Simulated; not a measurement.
# MgS/KF: band offsets and transmission through a thin layer, part 5 of 5

Wanted: offsets, T(E) and decay with thickness for MgS/KF. The lead is MgS rock salt(001) and the layer set into it KF rock salt(001), on a common net of side 3.765 Å (+1.8 % and -1.8 % against typed lattice constants near PBE's). Layer spacings come from each crystal relaxed along the normal on that net, and the joins take the mean spacing. The first steps treat the bulk crystals alone. PBEsol has lattice constants of its own, so the true strain differs.

PBEsol DFT, plane waves, PAW files (the session's first sound run).

So far. Step 14 (T(E) with relaxed joins, stack MgS 7 / KF 6, barrier …): At the listed wavevectors the lead's channels close after +0.04 eV and open again at +2.63 eV (grid energies). At +2.83 eV, 0.2 eV over the upper of these grid energies, the mean transmission is 0.94, and at -0.16 eV it is 3.1e-7. In the worse lead the potential repeats within 3.1 meV, which the program lets pass. Step 15 (Band offsets on the relaxed joins): The valence offset is -4.64 eV.

### 16. The same cell, other settings

This step: PBEsol DFT, plane waves, PAW files; ballistic transmission by layer matching, the first crystal as both leads; changed: magnetization = {"spin_polarized": true, "spin_orbit": true}, hamiltonian.pseudopotentials = {"kind": "nc"}.

System of this step: MgS (7) / KF (1). The cell holds 16 atoms: 7 S, 7 Mg, 1 F and 1 K. Cell: a = 3.765 Å, b = 3.765 Å, c = 20.530 Å, α = 90.0°, β = 90.0°, γ = 90.0°. Regions: 0: MgS, 14 atoms (7 S and 7 Mg); 1: KF, 2 atoms (1 F and 1 K). The structure's axis is c.

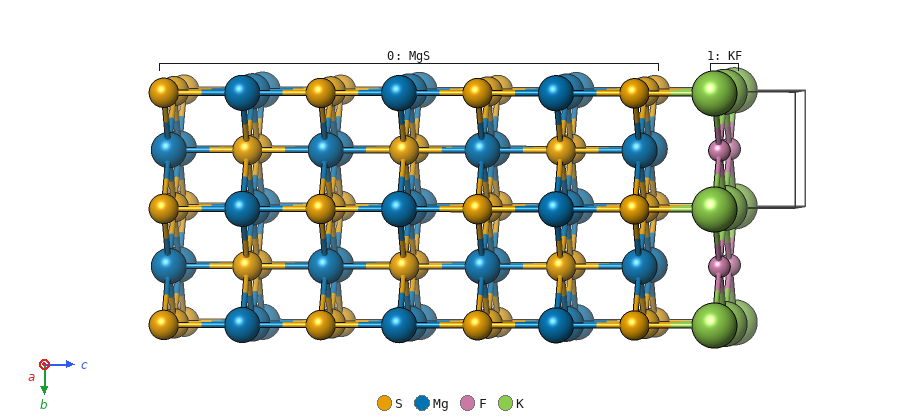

The cell of this step (sulfur orange, magnesium blue, fluorine pink, potassium green). 2×2×1 cells are drawn. Some periodic images of atoms are drawn too.

This run repeats an earlier one, its twin (the barrier run, MgS 7 / KF 1), with three settings changed (hamiltonian.pseudopotentials.kind, magnetization.spin_polarized, magnetization.spin_orbit; files written aside). The setting was drawn as a possible misstep, on purpose. Where the input is shown as a difference, that is against the step before, not the twin.

The input, input.yaml:

```yaml
crystal:
  lattice:
    - [3.765, 0.0, 0.0]
    - [0.0, 3.765, 0.0]
    - [0.0, 0.0, 20.5297662356]
  atoms:
    - { symbol: S, position: [0.0, 0.0, 0.0] }
    - { symbol: Mg, position: [0.5, 0.5, 0.0] }
    - { symbol: S, position: [0.5, 0.5, 0.1244194488] }
    - { symbol: Mg, position: [0.0, 0.0, 0.1244194488] }
    - { symbol: S, position: [0.0, 0.0, 0.2488388977] }
    - { symbol: Mg, position: [0.5, 0.5, 0.2488388977] }
    - { symbol: S, position: [0.5, 0.5, 0.3732583465] }
    - { symbol: Mg, position: [0.0, 0.0, 0.3732583465] }
    - { symbol: S, position: [0.0, 0.0, 0.4976777953] }
    - { symbol: Mg, position: [0.5, 0.5, 0.4976777953] }
    - { symbol: S, position: [0.5, 0.5, 0.6220972442] }
    - { symbol: Mg, position: [0.0, 0.0, 0.6220972442] }
    - { symbol: S, position: [0.0, 0.0, 0.746516693] }
    - { symbol: Mg, position: [0.5, 0.5, 0.746516693] }
    - { symbol: F, position: [0.5, 0.5, 0.8732583465] }
    - { symbol: K, position: [0.0, 0.0, 0.8732583465] }
kpoints:
  mp_grid: { grid: [6, 6, 1] }
scf:
  occupations: { method: fixed }
  max_iter: 120
hamiltonian:
  xc: pbesol
  pseudopotentials: { kind: nc }
output:
  eigenvalues: true
  transmission:
    leads: [[6, 8]]
    kpoints: [[0.0, 0.0]]
    e_range: [-1.5, 4.5]
    de: 0.07
  write_potential: true
  write_density: true
  volumetric_format: npy
magnetization:
  spin_polarized: true
  spin_orbit: true
```

Run with:

```console
dft run input.yaml --threads 4 --pin off --max-ram 10240MiB --backend cpu --events-out ev --progress --plain --runs-dir out
```

Numbers of over 12 decimals in the logs are rounded to 6 here.

Log:

```text
Error: 2 input errors — fix all and re-run
  1. inconsistent input (magnetization.spin_orbit, magnetization.noncollinear): true requires noncollinear: true — spin–orbit coupling acts on 2-spinor wavefunctions; set both flags
  2. inconsistent input (magnetization.spin_orbit, hamiltonian.pseudopotentials.kind): true requires a fully-relativistic hamiltonian.pseudopotentials.kind (nc_fr or paw_fr), or kind: all_electron without datasets and paw, which then solves Dirac's equation on LAPW. paw_fr resolves this project's PAW files (source: dft) by j as it reads them
```

Run time: 0.02 s. Hardware: 4 threads of Arm Neoverse V2, shared host; peak memory 0.031 GiB.

The program refused the input before any cycle.

The program's message: “Error: 2 input errors — fix all and re-run”

The change that led to it: magnetization and hamiltonian.pseudopotentials = {"kind": "nc"}.

### 17. The same cell, other settings

This step: PBEsol DFT, plane waves, PAW files; ballistic transmission by layer matching, the first crystal as both leads; changed: output.transmission.e_range = [-3, 3], output.transmission.de = 0.1.

This run repeats an earlier one, its twin (the barrier run, MgS 7 / KF 1), with two settings changed (output.transmission.e_range, output.transmission.de; files written aside). It is meant to test what the energy window and step decide. Where the input is shown as a difference, that is against the step before, not the twin.

input.yaml: that of step 16 with these lines changed.

```diff
@@ -29,10 +29,5 @@
   xc: pbesol
-  pseudopotentials: { kind: nc }
 output:
   eigenvalues: true
-  transmission:
-    leads: [[6, 8]]
-    kpoints: [[0.0, 0.0]]
-    e_range: [-1.5, 4.5]
-    de: 0.07
+  transmission: { leads: [[6, 8]], kpoints: [[0.0, 0.0]], e_range: [-3, 3], de: 0.1 }
   write_potential: true
@@ -40,4 +35 @@
   volumetric_format: npy
-magnetization:
-  spin_polarized: true
-  spin_orbit: true
```

Log:

```text
[...]
Crystal: 16 atoms, lattice volume = 291.014 Å³
Basis set: ecut = 420 eV, 5661 PW (Γ)
Bands: 80, of which v1, the nominal top of the filled ones, is band 64 counted from 1 (63 counted from 0)
Symmetry: 16 space group operations
[...]
k-points: 10 of 36
[...]
SCF iter   1: F=—  HF=-21917.214974 eV  |F-HF|=—  |Δ(HF+E_count)|=         —  Δρ=5.60e-3  dr2=1.04e-1  ethr=1.77e-3  ⟨swp⟩=4.8  Hψ=2872  notcnv=0  defer=113
[...]
SCF iter   7: F=-21917.183464 eV  HF=-21917.183464 eV  |F-HF|=3.59e-9  |Δ(HF+E_count)|=   2.92e-7  Δρ=2.54e-6  dr2=4.06e-8  ethr=7.81e-11  ⟨swp⟩=15.6  Hψ=4092  notcnv=0
SCF 1 converged in 7 iterations: F = -21917.183464 eV  dr2 = 4.06e-8
[...]
transmission: 4 of 31 steps passed
transmission: 8 of 31 steps passed
[...]
transmission: 31 of 31 steps passed
SCF converged after 7 iterations
Free energy (F): -21917.183464 eV
[...]
Internal energy: -21917.183464 eV  (E = F + TS)
E sigma→0 (E₀):  -21917.183464 eV
Fermi energy:    5.776741 eV
[...]
--- Band table (eV; the first three rows and the last of 10) ---
  k-point 0: bands = [... 60 lower, 5.4885, 5.5332, 5.7767, 5.7767, 8.2886, 8.7017, 8.9361, 9.6842, ... 12 higher]
  k-point 1: bands = [... 60 lower, 5.4542, 5.4888, 5.4964, 5.7353, 8.9674, 9.3453, 9.4931, 10.2051, ... 12 higher]
  k-point 2: bands = [... 60 lower, 5.2504, 5.4146, 5.4256, 5.5460, 9.7911, 10.1697, 10.1751, 10.4835, ... 12 higher]
  k-point 9: bands = [... 60 lower, 4.1186, 4.2397, 4.2397, 4.7672, 8.1862, 8.7929, 8.8889, 9.3387, ... 12 higher]
--- Transmission ---
  basis      : 121 plane waves across, 31 finite elements along
  points     : 1, as listed
[...]
channels       : 0.000000e0 a spin
[...]
slowest decay  : 0.2244 /Å at (0.0000, 0.0000)
  junction   : crystal 0 to crystal 0, 8.24 to 26.22 Å
    transmission   : 0.000000e0 a spin
[...]
```

It took 6.2 s on 4 threads; peak memory 0.84 GiB.

Numbers from this step:

```
free energy                      : -21917.1835 eV
Fermi energy                     : 5.777 eV
gap on the k-mesh                : 2.409 eV
potential step in the lower lead : 4.4 meV
```

One spin. The transmission, mean over the listed wavevectors by energy, zero at the highest filled level on the SCF mesh:

| energy (eV) | transmission, mean over the listed wavevectors |
| --- | --- |
| -3.000 | 0.338 |
| -2.500 | 0.468 |
| -2.000 | 0.599 |
| -1.500 | 0.802 |
| -1.300 | 0.821 |
| -1.000 | 0.790 |
| -0.500 | 0.592 |
| 0.000 | 0.01000 |
| 0.500 | 0 |
| 1.000 | 0 |
| 1.500 | 0 |
| 2.000 | 0 |
| 2.500 | 0 |
| 3.000 | 0.583 |

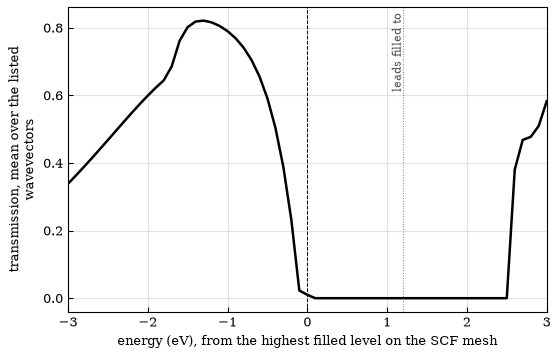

Transmission, mean over the listed wavevectors against energy.

The mean transmission between -1.50 and +2.98 eV (each run's own grid, so a coarse step samples sharp features differently) is 0.254 against 0.251 in the twin: a change of +1 %.

### 18. Summary of results

* valence-band offset (barrier less lead): -2.59 eV
* conduction-band offset (barrier less lead): 1.06 eV
* valence-band offset, relaxed joins: -4.64 eV
* conduction-band offset, relaxed joins: -0.990 eV

In words: On joins as laid the valence offset is -2.59 eV and the conduction offset +1.06 eV. The second crystal's gap straddles the lead's (type I), so it is a barrier for electrons and for holes. Relaxing the joins moves the cell's gap from 2.62 to 1.83 eV. The offsets join the lowest edges, whatever their valley, so carriers of one wavevector can meet a higher barrier. On relaxed joins the offsets are -4.64 and -0.99 eV, which changes the type of alignment. A semilocal functional narrows gaps, and that error enters the offsets. The transmission is the mean over the listed wavevectors alone, without spin-orbit coupling.

[Logs are printed without paths, hosts, clocks, repeated set-up lines and the standing remarks that a program may print on its own settings, such as how far it seeks lower states.]

[Hosts, paths, dates, database ids (printed as entryN), source tags and the programs' standing remarks are cut or masked in the printed files.]
